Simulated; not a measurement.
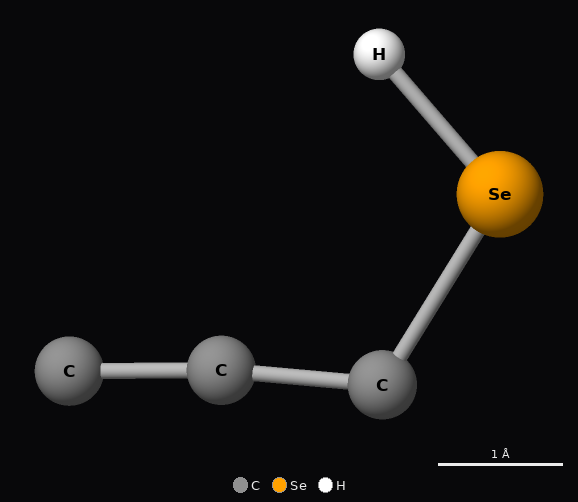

Rendered structure (ball-and-stick style). Every bond is drawn as one stick, whatever its order.

State: charge −1, singlet. Computed geometry: PBE0-D4/def2-TZVPD optimisation. No frequency run is at hand to confirm it as a minimum.

Q: What is the molecular formula?

A: C3HSe(-), 5 atoms: 3 carbon, 1 hydrogen and 1 selenium.

Q: How many sets of symmetry-equivalent atoms are there?

A: 5: 1 C, 1 C, 1 C, 1 Se, 1 H.

Q: How many bonds of each kind are drawn?

A: 2 C–C, 1 C–Se, 1 Se–H. Sticks follow a distance rule.

Q: Give the symmetry (Schoenflies symbol).

A: Cs.

Run time: a run of the PBE0-D4/def2-TZVPD calculation behind this (5 atoms in its input) took 68 s (wall time) on 2 threads of Intel Xeon Platinum 8259CL. The host was shared, and the program was a development build.
